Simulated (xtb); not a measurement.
# Run report: SiHF₃ (charge +1), energy and gradient calculation

SiHF₃, charge +1, multiplicity 2, computed with GFN0-xTB (xtb 6.7.1).

The geometry is that of the parent species in another charge or spin state. The geometry comes from this level: GFN2-xTB.

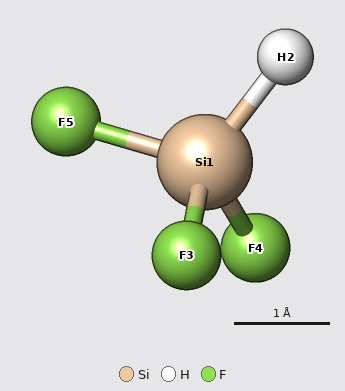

Fig. 1: The structure as given in the input (ball-and-stick view, seen at a tilt; atoms are numbered from 1 in the order of the input). Bond lengths as drawn: F–Si 1.58 Å and H–Si 1.43 Å.

Input (struc.xyz)
```
5

Si     0.00034    -0.00083     0.08970
H      0.01302    -0.01861     1.51686
F      1.44764     0.01087    -0.54443
F     -0.73406     1.26004    -0.51649
F     -0.72694    -1.25146    -0.54564
```

Launch command:
```bash
xtb struc.xyz --grad --chrg 1 -u 1 --gfn0 -P 1 | tee xtb.out
```

Output
```
* xtb version 6.7.1
   ID    Z sym.   atoms
    1   14 Si     1
    2    1 H      2
    3    9 F      3-5

           -------------------------------------------------
          |                Calculation Setup                |
           -------------------------------------------------

          program call               : xtb struc.xyz --grad --chrg 1 -u 1 --gfn0 -P 1
          coordinate file            : struc.xyz
          omp threads                :                     1

########################################################################
[WARNING] Please study the warnings concerning your input carefully
-1- prog_main_parseArguments: The use of '--gfn0' is discouraged, please use '--gfn 0' next time
########################################################################

           -------------------------------------------------
          |                 G F N 0 - x T B                 |
           -------------------------------------------------

      * Hamiltonian:
        H0-scaling (s, p, d)           2.000000    2.486800    2.270000
        zeta-weighting                 1.000000
      * Dispersion:
        s8                             2.850000
        a1                             0.800000
        a2                             4.600000
        s9                             0.000000
      * Repulsion:
        kExp                           1.500000
        rExp                           1.000000
      * Coulomb:
        alpha                          0.000000
        third order                    atomic
        anisotropic                    false
      * Polar bond correction:
        rad-shift                      0.053700
        strength                      -0.012900
        en-exp                         3.484700
        en-scale                       0.509700

          ...................................................
          :                      SETUP                      :
          :.................................................:
          :  # basis functions                  24          :
          :  # atomic orbitals                  23          :
          :  # shells                           11          :
          :  # electrons                        25          :
          :  electronic temp.          300.0000000     K    :
          :  accuracy                    1.0000000          :
          :  -> integral cutoff          0.2500000E+02      :
          :  -> integral neglect         0.1000000E-07      :
          ...................................................
  Checking positiv definite overlap ...  done.

         #    Occupation            Energy/Eh            Energy/eV
      -------------------------------------------------------------
         1        2.0000           -0.8543227             -23.2473
       ...           ...                  ...                  ...
         7        2.0000           -0.4588357             -12.4856
         8        1.9973           -0.4466714             -12.1545
         9        1.9973           -0.4466561             -12.1541
        10        1.9758           -0.4445566             -12.0970
        11        1.6905           -0.4418058             -12.0221
        12        1.6863           -0.4417873             -12.0216
        13        1.6527           -0.4416429             -12.0177 (HOMO)
        14                         -0.1931462              -5.2558 (LUMO)
        15                         -0.1928828              -5.2486
        16                         -0.1641375              -4.4664
        17                         -0.0876017              -2.3838
        18                          0.0093445               0.2543
       ...                                ...                  ...
        23                          0.7941152              21.6090
      -------------------------------------------------------------
                  HL-Gap            0.2484967 Eh            6.7619 eV
             Fermi-level            0.0000000 Eh            0.0000 eV

 EHT (total)                   0 d,  0 h,  0 min,  0.001 sec
 EHT setup                      ...        0 min,  0.000 sec (  3.250%)
 Coordination number            ...        0 min,  0.000 sec (  1.482%)
 EEQ model density              ...        0 min,  0.000 sec (  1.572%)
 D4 Dispersion                  ...        0 min,  0.000 sec (  7.042%)
 Integral evaluation            ...        0 min,  0.000 sec ( 25.024%)
 Cholesky factorization         ...        0 min,  0.000 sec (  1.296%)
 Zeroth order Hamiltonian       ...        0 min,  0.000 sec ( 13.428%)
 Gradient calculation           ...        0 min,  0.000 sec ( 38.000%)

         :::::::::::::::::::::::::::::::::::::::::::::::::::::
         ::                     SUMMARY                     ::
         :::::::::::::::::::::::::::::::::::::::::::::::::::::
         :: total energy             -12.138571019371 Eh    ::
         :: gradient norm              0.061395284994 Eh/a0 ::
         :: HOMO-LUMO gap              6.761940273855 eV    ::
         ::.................................................::
         :: H0 energy                -13.615102694627 Eh    ::
         :: repulsion energy           0.093859073136 Eh    ::
         :: electrostat energy         1.383313251311 Eh    ::
         :: -> Gsolv                   0.000000000000 Eh    ::
         ::    -> Gsasa                0.000000000000 Eh    ::
         ::    -> Gshift               0.000000000000 Eh    ::
         :: dispersion energy         -0.000640649192 Eh    ::
         :: short-range corr.          0.000000000000 Eh    ::
         :: add. restraining           0.000000000000 Eh    ::
         :: total charge               1.000000000000 e     ::
         :::::::::::::::::::::::::::::::::::::::::::::::::::::

           -------------------------------------------------
          |                Property Printout                |
           -------------------------------------------------

    * Orbital Energies and Occupations

         #    Occupation            Energy/Eh            Energy/eV
      -------------------------------------------------------------
         1        2.0000           -0.8543227             -23.2473
         2        2.0000           -0.8051187             -21.9084
         3        2.0000           -0.8050939             -21.9077
         4        2.0000           -0.5200917             -14.1524
         5        2.0000           -0.4620658             -12.5735
         6        2.0000           -0.4588528             -12.4860
         7        2.0000           -0.4588357             -12.4856
         8        1.9973           -0.4466714             -12.1545
         9        1.9973           -0.4466561             -12.1541
        10        1.9758           -0.4445566             -12.0970
        11        1.6905           -0.4418058             -12.0221
        12        1.6863           -0.4417873             -12.0216
        13        1.6527           -0.4416429             -12.0177 (HOMO)
        14                         -0.1931462              -5.2558 (LUMO)
        15                         -0.1928828              -5.2486
        16                         -0.1641375              -4.4664
        17                         -0.0876017              -2.3838
        18                          0.0093445               0.2543
        19                          0.0096097               0.2615
        20                          0.3281439               8.9292
        21                          0.6628056              18.0359
        22                          0.6635897              18.0572
        23                          0.7941152              21.6090
      -------------------------------------------------------------
                  HL-Gap            0.2484967 Eh            6.7619 eV
             Fermi-level            0.0000000 Eh            0.0000 eV

     #   Z          covCN         q      C6AA      α(0)
     1  14 Si       3.042     0.972   170.295    27.617
     2   1 H        0.926     0.249     0.882     1.468
     3   9 F        0.705    -0.074    10.070     3.656
     4   9 F        0.705    -0.074    10.069     3.656
     5   9 F        0.705    -0.074    10.069     3.656

 Mol. C6AA /au·bohr⁶  :        516.727616
 Mol. C8AA /au·bohr⁸  :      22177.899223
 Mol. α(0) /au        :         40.054910

Wiberg/Mayer (AO) data.
largest (>0.10) Wiberg bond orders for each atom

 ---------------------------------------------------------------------------
     #   Z sym  total        # sym  WBO       # sym  WBO       # sym  WBO
 ---------------------------------------------------------------------------
     1  14 Si   4.029 --     4 F    1.040     5 F    1.040     3 F    1.040
                             2 H    0.908
     2   1 H    0.923 --     1 Si   0.908
     3   9 F    1.127 --     1 Si   1.040
     4   9 F    1.129 --     1 Si   1.040
     5   9 F    1.128 --     1 Si   1.040
 ---------------------------------------------------------------------------

Topologies differ in total number of bonds
Writing topology from bond orders to xtbtopo.mol

 dipole moment from electron density (au)
     X       Y       Z
  -0.0098   0.0040  -0.1910  total (Debye):    0.486

           -------------------------------------------------
          | TOTAL ENERGY              -12.138571019371 Eh   |
          | GRADIENT NORM               0.061395284994 Eh/α |
          | HOMO-LUMO GAP               6.761940273855 eV   |
           -------------------------------------------------

------------------------------------------------------------------------
------------------------------------------------------------------------
 total:
 *  cpu-time:     0 d,  0 h,  0 min,  0.008 sec
 * ratio c/w:     1.000 speedup
 SCF:
 *  cpu-time:     0 d,  0 h,  0 min,  0.001 sec
 * ratio c/w:     0.999 speedup
```

Standard error
```
normal termination of xtb
```

Summary

```csv
quantity,value
outcome,converged
electrons treated,25
total energy,−12.138571 hartree
dispersion energy,−0.000641 hartree
basis functions,24
largest force,1.598 eV/Å
hardware,"1 thread of Intel Xeon (Sapphire Rapids), 16 GiB of memory available, shared host"
peak memory,0.071 GiB
```
